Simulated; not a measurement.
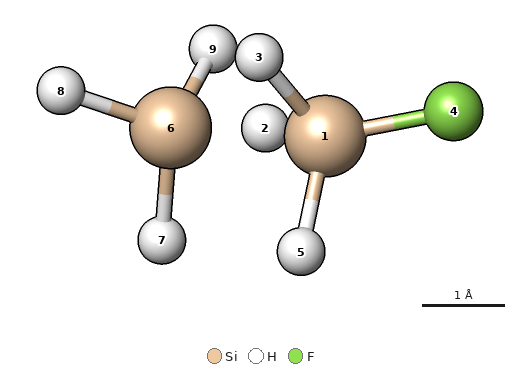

*The structure as given in the input (ball-and-stick view, seen at a tilt; atoms are numbered from 1 in the order of the input).*

Bond lengths as drawn: F–Si 1.61 Å and H–Si 1.50 to 1.51 Å.

**Molecular dynamics of Si₂H₆F (part 1 of 5)**

Si₂H₆F, multiplicity 2, computed with UKS LDA/6-31G*.

It belongs to a series of runs on one base structure; here: dynamics from the highest image of the converged band. Figures and captions count atoms from 1; the log counts them from 0 in places.

**Input file**
```yaml
crystal:
  periodic: [false, false, false]
  atoms:
    - { symbol: Si, position_ang: [-0.056809, 0.098611, -0.002453] }
    - { symbol: H, position_ang: [-0.214012, 0.210408, 1.728371] }
    - { symbol: H, position_ang: [1.417196, 0.305203, -0.239371] }
    - { symbol: F, position_ang: [-0.891279, 1.069164, -0.986979] }
    - { symbol: H, position_ang: [-0.420637, -1.334257, -0.296405] }
    - { symbol: Si, position_ang: [-0.014416, -0.025302, 3.477232] }
    - { symbol: H, position_ang: [-0.961494, -1.083401, 3.965208] }
    - { symbol: H, position_ang: [1.403359, -0.424343, 3.772707] }
    - { symbol: H, position_ang: [-0.321709, 1.289917, 4.131988] }
magnetization:
  spin_polarized: true
  initial_magnetization: 1
basis:
  gaussian: { orbitals: "6-31G*" }
hamiltonian:
  xc: lda
md:
  timestep: 0.5
  n_steps: 200
  ensemble: nve
  temperature: 300.0
  initial_velocities: maxwell_boltzmann
  seed: 2984
```

Hardware: 1 thread of Intel Xeon (Granite Rapids), 32 GiB of memory available, shared host.

Launch command:
```bash
dft run input.yaml --threads 1 --pin off --max-ram 2048MiB --backend cpu --events-out ev --progress --plain --runs-dir out
```

**Output**
```
Engine: dft, x86_64-unknown-linux-gnu
Functional definition: SPW92
  exchange = slater_x
  correlation = pw_c
812 factors; their error is unknown
mean field evaluation 1: about -18483.6497 eV, gradient 2.0e1 eV
mean field evaluation 2: about -18480.2612 eV, gradient 4.1e1 eV
mean field evaluation 4: about -18485.2842 eV, gradient 1.3e0 eV
mean field evaluation 8: about -18485.2257 eV, gradient 1.9e-2 eV
mean field -18485.22573819 eV, -679.3195161426 hartree, gradient 1.9e-5 eV, S^2 0.751171; 0 other end points of the search recorded, 0 dependent functions left out
the calculation of the forces begins
reference -18485.22577816 eV, -679.3195176113 hartree; 22, 21 occupied and 43, 44 virtual orbitals, 812 factors
md step     0: t =     0.00 fs  T =   300.0 K  F+E_penalty+E_count = -18485.22573819 eV  E_kin = 0.271446 eV  conserved = -18484.95429220 eV  (26 SCF iters)
these checks for a lower state are left out or cut short: starts, cluster_reference, orbital_swaps, neighbouring_geometries, increment
812 factors; their error is unknown
mean field evaluation 16: about -18485.2912 eV, gradient 3.8e-1 eV
mean field -18485.22102328 eV, -679.3193428726 hartree, gradient 1.4e-5 eV, S^2 0.751170; 0 other end points of the search recorded, 0 dependent functions left out
the calculation of the forces begins
reference -18485.22106326 eV, -679.3193443419 hartree; 22, 21 occupied and 43, 44 virtual orbitals, 812 factors
md step     1: t =     0.50 fs  T =   294.8 K  F+E_penalty+E_count = -18485.22102328 eV  E_kin = 0.266766 eV  conserved = -18484.95425694 eV  (28 SCF iters)
[... from here on the SCF iterations and repeated set-up lines of each step are left out, up to the last step ...]
md step     2: t =     1.00 fs  T =   280.0 K  F+E_penalty+E_count = -18485.20745848 eV  E_kin = 0.253327 eV  conserved = -18484.95413111 eV  (28 SCF iters)
md step     3: t =     1.50 fs  T =   257.7 K  F+E_penalty+E_count = -18485.18708394 eV  E_kin = 0.233153 eV  conserved = -18484.95393045 eV  (28 SCF iters)
md step     4: t =     2.00 fs  T =   231.5 K  F+E_penalty+E_count = -18485.16310829 eV  E_kin = 0.209422 eV  conserved = -18484.95368640 eV  (28 SCF iters)
md step     5: t =     2.50 fs  T =   205.5 K  F+E_penalty+E_count = -18485.13939874 eV  E_kin = 0.185955 eV  conserved = -18484.95344418 eV  (23 SCF iters)
md step     6: t =     3.00 fs  T =   184.0 K  F+E_penalty+E_count = -18485.11977600 eV  E_kin = 0.166523 eV  conserved = -18484.95325267 eV  (23 SCF iters)
md step     7: t =     3.50 fs  T =   170.3 K  F+E_penalty+E_count = -18485.10725564 eV  E_kin = 0.154104 eV  conserved = -18484.95315170 eV  (23 SCF iters)
md step     8: t =     4.00 fs  T =   166.1 K  F+E_penalty+E_count = -18485.10342865 eV  E_kin = 0.150268 eV  conserved = -18484.95316071 eV  (23 SCF iters)
md step     9: t =     4.50 fs  T =   171.2 K  F+E_penalty+E_count = -18485.10816008 eV  E_kin = 0.154888 eV  conserved = -18484.95327250 eV  (23 SCF iters)
md step    10: t =     5.00 fs  T =   183.7 K  F+E_penalty+E_count = -18485.11969522 eV  E_kin = 0.166239 eV  conserved = -18484.95345662 eV  (23 SCF iters)
md step    11: t =     5.50 fs  T =   200.5 K  F+E_penalty+E_count = -18485.13512398 eV  E_kin = 0.181454 eV  conserved = -18484.95366988 eV  (23 SCF iters)
md step    12: t =     6.00 fs  T =   217.9 K  F+E_penalty+E_count = -18485.15104575 eV  E_kin = 0.197175 eV  conserved = -18484.95387039 eV  (28 SCF iters)
md step    13: t =     6.50 fs  T =   232.3 K  F+E_penalty+E_count = -18485.16423576 eV  E_kin = 0.210211 eV  conserved = -18484.95402485 eV  (28 SCF iters)
md step    14: t =     7.00 fs  T =   241.0 K  F+E_penalty+E_count = -18485.17217119 eV  E_kin = 0.218056 eV  conserved = -18484.95411483 eV  (27 SCF iters)
md step    15: t =     7.50 fs  T =   242.3 K  F+E_penalty+E_count = -18485.17334243 eV  E_kin = 0.219208 eV  conserved = -18484.95413458 eV  (28 SCF iters)
md step    16: t =     8.00 fs  T =   235.7 K  F+E_penalty+E_count = -18485.16736360 eV  E_kin = 0.213276 eV  conserved = -18484.95408770 eV  (27 SCF iters)
md step    17: t =     8.50 fs  T =   222.1 K  F+E_penalty+E_count = -18485.15492990 eV  E_kin = 0.200946 eV  conserved = -18484.95398358 eV  (27 SCF iters)
md step    18: t =     9.00 fs  T =   203.2 K  F+E_penalty+E_count = -18485.13767213 eV  E_kin = 0.183837 eV  conserved = -18484.95383548 eV  (27 SCF iters)
md step    19: t =     9.50 fs  T =   181.6 K  F+E_penalty+E_count = -18485.11793894 eV  E_kin = 0.164278 eV  conserved = -18484.95366106 eV  (28 SCF iters)
md step    20: t =    10.00 fs  T =   160.3 K  F+E_penalty+E_count = -18485.09851113 eV  E_kin = 0.145030 eV  conserved = -18484.95348150 eV  (26 SCF iters)
md step    21: t =    10.50 fs  T =   142.5 K  F+E_penalty+E_count = -18485.08225161 eV  E_kin = 0.128930 eV  conserved = -18484.95332148 eV  (23 SCF iters)
md step    22: t =    11.00 fs  T =   131.0 K  F+E_penalty+E_count = -18485.07170398 eV  E_kin = 0.118497 eV  conserved = -18484.95320735 eV  (23 SCF iters)
md step    23: t =    11.50 fs  T =   127.7 K  F+E_penalty+E_count = -18485.06868213 eV  E_kin = 0.115522 eV  conserved = -18484.95316011 eV  (23 SCF iters)
md step    24: t =    12.00 fs  T =   133.4 K  F+E_penalty+E_count = -18485.07393384 eV  E_kin = 0.120742 eV  conserved = -18484.95319196 eV  (24 SCF iters)
md step    25: t =    12.50 fs  T =   147.7 K  F+E_penalty+E_count = -18485.08695560 eV  E_kin = 0.133654 eV  conserved = -18484.95330148 eV  (24 SCF iters)
md step    26: t =    13.00 fs  T =   168.6 K  F+E_penalty+E_count = -18485.10602061 eV  E_kin = 0.152548 eV  conserved = -18484.95347234 eV  (23 SCF iters)
md step    27: t =    13.50 fs  T =   193.1 K  F+E_penalty+E_count = -18485.12843002 eV  E_kin = 0.174751 eV  conserved = -18484.95367863 eV  (23 SCF iters)
md step    28: t =    14.00 fs  T =   217.8 K  F+E_penalty+E_count = -18485.15093140 eV  E_kin = 0.197043 eV  conserved = -18484.95388838 eV  (27 SCF iters)
md step    29: t =    14.50 fs  T =   238.9 K  F+E_penalty+E_count = -18485.17022656 eV  E_kin = 0.216157 eV  conserved = -18484.95406919 eV  (28 SCF iters)
md step    30: t =    15.00 fs  T =   253.4 K  F+E_penalty+E_count = -18485.18348019 eV  E_kin = 0.229286 eV  conserved = -18484.95419409 eV  (28 SCF iters)
md step    31: t =    15.50 fs  T =   259.2 K  F+E_penalty+E_count = -18485.18875529 eV  E_kin = 0.234512 eV  conserved = -18484.95424311 eV  (28 SCF iters)
md step    32: t =    16.00 fs  T =   255.4 K  F+E_penalty+E_count = -18485.18533156 eV  E_kin = 0.231126 eV  conserved = -18484.95420551 eV  (28 SCF iters)
md step    33: t =    16.50 fs  T =   242.9 K  F+E_penalty+E_count = -18485.17386856 eV  E_kin = 0.219786 eV  conserved = -18484.95408248 eV  (28 SCF iters)
md step    34: t =    17.00 fs  T =   223.8 K  F+E_penalty+E_count = -18485.15637594 eV  E_kin = 0.202487 eV  conserved = -18484.95388928 eV  (28 SCF iters)
md step    35: t =    17.50 fs  T =   201.5 K  F+E_penalty+E_count = -18485.13595767 eV  E_kin = 0.182301 eV  conserved = -18484.95365650 eV  (28 SCF iters)
md step    36: t =    18.00 fs  T =   180.0 K  F+E_penalty+E_count = -18485.11632091 eV  E_kin = 0.162894 eV  conserved = -18484.95342681 eV  (23 SCF iters)
md step    37: t =    18.50 fs  T =   163.4 K  F+E_penalty+E_count = -18485.10110048 eV  E_kin = 0.147853 eV  conserved = -18484.95324733 eV  (24 SCF iters)
md step    38: t =    19.00 fs  T =   154.7 K  F+E_penalty+E_count = -18485.09312530 eV  E_kin = 0.139968 eV  conserved = -18484.95315742 eV  (23 SCF iters)
md step    39: t =    19.50 fs  T =   155.4 K  F+E_penalty+E_count = -18485.09381126 eV  E_kin = 0.140635 eV  conserved = -18484.95317662 eV  (23 SCF iters)
md step    40: t =    20.00 fs  T =   165.3 K  F+E_penalty+E_count = -18485.10285975 eV  E_kin = 0.149561 eV  conserved = -18484.95329843 eV  (23 SCF iters)
md step    41: t =    20.50 fs  T =   182.2 K  F+E_penalty+E_count = -18485.11835524 eV  E_kin = 0.164862 eV  conserved = -18484.95349299 eV  (26 SCF iters)
md step    42: t =    21.00 fs  T =   202.8 K  F+E_penalty+E_count = -18485.13722382 eV  E_kin = 0.183507 eV  conserved = -18484.95371665 eV  (23 SCF iters)
md step    43: t =    21.50 fs  T =   223.2 K  F+E_penalty+E_count = -18485.15590408 eV  E_kin = 0.201978 eV  conserved = -18484.95392638 eV  (28 SCF iters)
md step    44: t =    22.00 fs  T =   239.8 K  F+E_penalty+E_count = -18485.17103066 eV  E_kin = 0.216943 eV  conserved = -18484.95408733 eV  (28 SCF iters)
md step    45: t =    22.50 fs  T =   249.6 K  F+E_penalty+E_count = -18485.17998324 eV  E_kin = 0.225803 eV  conserved = -18484.95417982 eV  (28 SCF iters)
md step    46: t =    23.00 fs  T =   250.9 K  F+E_penalty+E_count = -18485.18121668 eV  E_kin = 0.227019 eV  conserved = -18484.95419774 eV  (28 SCF iters)
md step    47: t =    23.50 fs  T =   243.4 K  F+E_penalty+E_count = -18485.17437833 eV  E_kin = 0.220233 eV  conserved = -18484.95414487 eV  (27 SCF iters)
md step    48: t =    24.00 fs  T =   227.9 K  F+E_penalty+E_count = -18485.16025899 eV  E_kin = 0.206227 eV  conserved = -18484.95403202 eV  (28 SCF iters)
md step    49: t =    24.50 fs  T =   206.4 K  F+E_penalty+E_count = -18485.14062650 eV  E_kin = 0.186752 eV  conserved = -18484.95387407 eV  (27 SCF iters)
md step    50: t =    25.00 fs  T =   181.6 K  F+E_penalty+E_count = -18485.11798094 eV  E_kin = 0.164290 eV  conserved = -18484.95369086 eV  (28 SCF iters)
md step    51: t =    25.50 fs  T =   156.6 K  F+E_penalty+E_count = -18485.09523970 eV  E_kin = 0.141735 eV  conserved = -18484.95350466 eV  (23 SCF iters)
md step    52: t =    26.00 fs  T =   134.9 K  F+E_penalty+E_count = -18485.07536844 eV  E_kin = 0.122028 eV  conserved = -18484.95334057 eV  (23 SCF iters)
md step    53: t =    26.50 fs  T =   119.1 K  F+E_penalty+E_count = -18485.06097369 eV  E_kin = 0.107750 eV  conserved = -18484.95322397 eV  (23 SCF iters)
md step    54: t =    27.00 fs  T =   111.3 K  F+E_penalty+E_count = -18485.05390481 eV  E_kin = 0.100730 eV  conserved = -18484.95317481 eV  (23 SCF iters)
md step    55: t =    27.50 fs  T =   112.4 K  F+E_penalty+E_count = -18485.05493995 eV  E_kin = 0.101737 eV  conserved = -18484.95320320 eV  (23 SCF iters)
md step    56: t =    28.00 fs  T =   121.9 K  F+E_penalty+E_count = -18485.06362985 eV  E_kin = 0.110324 eV  conserved = -18484.95330593 eV  (24 SCF iters)
md step    57: t =    28.50 fs  T =   138.0 K  F+E_penalty+E_count = -18485.07834961 eV  E_kin = 0.124883 eV  conserved = -18484.95346681 eV  (24 SCF iters)
md step    58: t =    29.00 fs  T =   157.9 K  F+E_penalty+E_count = -18485.09655664 eV  E_kin = 0.142897 eV  conserved = -18484.95365978 eV  (23 SCF iters)
md step    59: t =    29.50 fs  T =   178.3 K  F+E_penalty+E_count = -18485.11520417 eV  E_kin = 0.161350 eV  conserved = -18484.95385421 eV  (27 SCF iters)
md step    60: t =    30.00 fs  T =   195.8 K  F+E_penalty+E_count = -18485.13122876 eV  E_kin = 0.177208 eV  conserved = -18484.95402046 eV  (27 SCF iters)
md step    61: t =    30.50 fs  T =   207.7 K  F+E_penalty+E_count = -18485.14202736 eV  E_kin = 0.187895 eV  conserved = -18484.95413274 eV  (28 SCF iters)
md step    62: t =    31.00 fs  T =   211.9 K  F+E_penalty+E_count = -18485.14586443 eV  E_kin = 0.191691 eV  conserved = -18484.95417297 eV  (26 SCF iters)
md step    63: t =    31.50 fs  T =   207.8 K  F+E_penalty+E_count = -18485.14216261 eV  E_kin = 0.188031 eV  conserved = -18484.95413162 eV  (27 SCF iters)
md step    64: t =    32.00 fs  T =   196.3 K  F+E_penalty+E_count = -18485.13164825 eV  E_kin = 0.177638 eV  conserved = -18484.95401011 eV  (28 SCF iters)
md step    65: t =    32.50 fs  T =   179.6 K  F+E_penalty+E_count = -18485.11631694 eV  E_kin = 0.162494 eV  conserved = -18484.95382313 eV  (28 SCF iters)
md step    66: t =    33.00 fs  T =   160.9 K  F+E_penalty+E_count = -18485.09918556 eV  E_kin = 0.145586 eV  conserved = -18484.95359994 eV  (23 SCF iters)
md step    67: t =    33.50 fs  T =   144.2 K  F+E_penalty+E_count = -18485.08381856 eV  E_kin = 0.130436 eV  conserved = -18484.95338220 eV  (24 SCF iters)
md step    68: t =    34.00 fs  T =   133.1 K  F+E_penalty+E_count = -18485.07366938 eV  E_kin = 0.120453 eV  conserved = -18484.95321607 eV  (23 SCF iters)
md step    69: t =    34.50 fs  T =   130.7 K  F+E_penalty+E_count = -18485.07135834 eV  E_kin = 0.118217 eV  conserved = -18484.95314091 eV  (24 SCF iters)
md step    70: t =    35.00 fs  T =   138.0 K  F+E_penalty+E_count = -18485.07806727 eV  E_kin = 0.124891 eV  conserved = -18484.95317646 eV  (23 SCF iters)
md step    71: t =    35.50 fs  T =   154.6 K  F+E_penalty+E_count = -18485.09323782 eV  E_kin = 0.139922 eV  conserved = -18484.95331577 eV  (24 SCF iters)
md step    72: t =    36.00 fs  T =   178.1 K  F+E_penalty+E_count = -18485.11467838 eV  E_kin = 0.161151 eV  conserved = -18484.95352712 eV  (23 SCF iters)
md step    73: t =    36.50 fs  T =   204.8 K  F+E_penalty+E_count = -18485.13905004 eV  E_kin = 0.185285 eV  conserved = -18484.95376464 eV  (28 SCF iters)
md step    74: t =    37.00 fs  T =   230.5 K  F+E_penalty+E_count = -18485.16257679 eV  E_kin = 0.208594 eV  conserved = -18484.95398250 eV  (28 SCF iters)
md step    75: t =    37.50 fs  T =   251.6 K  F+E_penalty+E_count = -18485.18176973 eV  E_kin = 0.227626 eV  conserved = -18484.95414411 eV  (28 SCF iters)
md step    76: t =    38.00 fs  T =   265.0 K  F+E_penalty+E_count = -18485.19400065 eV  E_kin = 0.239771 eV  conserved = -18484.95422993 eV  (28 SCF iters)
md step    77: t =    38.50 fs  T =   269.2 K  F+E_penalty+E_count = -18485.19783030 eV  E_kin = 0.243595 eV  conserved = -18484.95423558 eV  (28 SCF iters)
md step    78: t =    39.00 fs  T =   264.1 K  F+E_penalty+E_count = -18485.19309880 eV  E_kin = 0.238931 eV  conserved = -18484.95416788 eV  (28 SCF iters)
md step    79: t =    39.50 fs  T =   250.6 K  F+E_penalty+E_count = -18485.18083076 eV  E_kin = 0.226790 eV  conserved = -18484.95404053 eV  (28 SCF iters)
md step    80: t =    40.00 fs  T =   231.1 K  F+E_penalty+E_count = -18485.16301937 eV  E_kin = 0.209148 eV  conserved = -18484.95387175 eV  (28 SCF iters)
md step    81: t =    40.50 fs  T =   208.5 K  F+E_penalty+E_count = -18485.14233522 eV  E_kin = 0.188652 eV  conserved = -18484.95368306 eV  (28 SCF iters)
md step    82: t =    41.00 fs  T =   186.0 K  F+E_penalty+E_count = -18485.12178311 eV  E_kin = 0.168286 eV  conserved = -18484.95349712 eV  (26 SCF iters)
md step    83: t =    41.50 fs  T =   166.9 K  F+E_penalty+E_count = -18485.10432535 eV  E_kin = 0.150987 eV  conserved = -18484.95333854 eV  (23 SCF iters)
md step    84: t =    42.00 fs  T =   153.9 K  F+E_penalty+E_count = -18485.09248631 eV  E_kin = 0.139256 eV  conserved = -18484.95323002 eV  (24 SCF iters)
md step    85: t =    42.50 fs  T =   149.0 K  F+E_penalty+E_count = -18485.08798679 eV  E_kin = 0.134797 eV  conserved = -18484.95318987 eV  (23 SCF iters)
md step    86: t =    43.00 fs  T =   152.8 K  F+E_penalty+E_count = -18485.09146455 eV  E_kin = 0.138239 eV  conserved = -18484.95322542 eV  (23 SCF iters)
md step    87: t =    43.50 fs  T =   164.7 K  F+E_penalty+E_count = -18485.10235425 eV  E_kin = 0.149022 eV  conserved = -18484.95333212 eV  (23 SCF iters)
md step    88: t =    44.00 fs  T =   182.9 K  F+E_penalty+E_count = -18485.11896136 eV  E_kin = 0.165468 eV  conserved = -18484.95349384 eV  (23 SCF iters)
md step    89: t =    44.50 fs  T =   204.5 K  F+E_penalty+E_count = -18485.13872561 eV  E_kin = 0.185041 eV  conserved = -18484.95368475 eV  (24 SCF iters)
md step    90: t =    45.00 fs  T =   226.3 K  F+E_penalty+E_count = -18485.15862621 eV  E_kin = 0.204751 eV  conserved = -18484.95387501 eV  (27 SCF iters)
md step    91: t =    45.50 fs  T =   244.9 K  F+E_penalty+E_count = -18485.17564955 eV  E_kin = 0.221612 eV  conserved = -18484.95403756 eV  (28 SCF iters)
md step    92: t =    46.00 fs  T =   257.6 K  F+E_penalty+E_count = -18485.18723500 eV  E_kin = 0.233087 eV  conserved = -18484.95414840 eV  (28 SCF iters)
md step    93: t =    46.50 fs  T =   262.4 K  F+E_penalty+E_count = -18485.19165184 eV  E_kin = 0.237461 eV  conserved = -18484.95419128 eV  (28 SCF iters)
md step    94: t =    47.00 fs  T =   258.7 K  F+E_penalty+E_count = -18485.18826226 eV  E_kin = 0.234105 eV  conserved = -18484.95415769 eV  (28 SCF iters)
md step    95: t =    47.50 fs  T =   247.1 K  F+E_penalty+E_count = -18485.17765356 eV  E_kin = 0.223605 eV  conserved = -18484.95404849 eV  (28 SCF iters)
md step    96: t =    48.00 fs  T =   229.6 K  F+E_penalty+E_count = -18485.16161539 eV  E_kin = 0.207740 eV  conserved = -18484.95387532 eV  (28 SCF iters)
md step    97: t =    48.50 fs  T =   209.2 K  F+E_penalty+E_count = -18485.14293907 eV  E_kin = 0.189276 eV  conserved = -18484.95366263 eV  (28 SCF iters)
md step    98: t =    49.00 fs  T =   189.6 K  F+E_penalty+E_count = -18485.12502207 eV  E_kin = 0.171576 eV  conserved = -18484.95344605 eV  (24 SCF iters)
md step    99: t =    49.50 fs  T =   174.7 K  F+E_penalty+E_count = -18485.11130104 eV  E_kin = 0.158034 eV  conserved = -18484.95326747 eV  (23 SCF iters)
md step   100: t =    50.00 fs  T =   167.4 K  F+E_penalty+E_count = -18485.10459537 eV  E_kin = 0.151430 eV  conserved = -18484.95316560 eV  (24 SCF iters)
md step   101: t =    50.50 fs  T =   169.5 K  F+E_penalty+E_count = -18485.10650758 eV  E_kin = 0.153343 eV  conserved = -18484.95316487 eV  (23 SCF iters)
md step   102: t =    51.00 fs  T =   181.0 K  F+E_penalty+E_count = -18485.11705030 eV  E_kin = 0.163784 eV  conserved = -18484.95326652 eV  (23 SCF iters)
md step   103: t =    51.50 fs  T =   200.2 K  F+E_penalty+E_count = -18485.13462887 eV  E_kin = 0.181181 eV  conserved = -18484.95344744 eV  (27 SCF iters)
md step   104: t =    52.00 fs  T =   224.1 K  F+E_penalty+E_count = -18485.15639746 eV  E_kin = 0.202730 eV  conserved = -18484.95366718 eV  (24 SCF iters)
md step   105: t =    52.50 fs  T =   248.7 K  F+E_penalty+E_count = -18485.17888258 eV  E_kin = 0.225002 eV  conserved = -18484.95388050 eV  (28 SCF iters)
md step   106: t =    53.00 fs  T =   270.4 K  F+E_penalty+E_count = -18485.19868761 eV  E_kin = 0.244639 eV  conserved = -18484.95404896 eV  (28 SCF iters)
md step   107: t =    53.50 fs  T =   286.2 K  F+E_penalty+E_count = -18485.21309787 eV  E_kin = 0.258949 eV  conserved = -18484.95414878 eV  (28 SCF iters)
md step   108: t =    54.00 fs  T =   294.3 K  F+E_penalty+E_count = -18485.22046949 eV  E_kin = 0.266298 eV  conserved = -18484.95417162 eV  (28 SCF iters)
md step   109: t =    54.50 fs  T =   294.3 K  F+E_penalty+E_count = -18485.22037782 eV  E_kin = 0.266256 eV  conserved = -18484.95412181 eV  (28 SCF iters)
md step   110: t =    55.00 fs  T =   286.9 K  F+E_penalty+E_count = -18485.21356275 eV  E_kin = 0.259551 eV  conserved = -18484.95401225 eV  (28 SCF iters)
md step   111: t =    55.50 fs  T =   273.9 K  F+E_penalty+E_count = -18485.20173220 eV  E_kin = 0.247871 eV  conserved = -18484.95386087 eV  (28 SCF iters)
```

The LDA/6-31G* dynamics run behind this (9 atoms in its input) needed 2.7 min on one thread of Intel Xeon 6975P-C (Granite Rapids). The machine was shared, and the program was a development build.
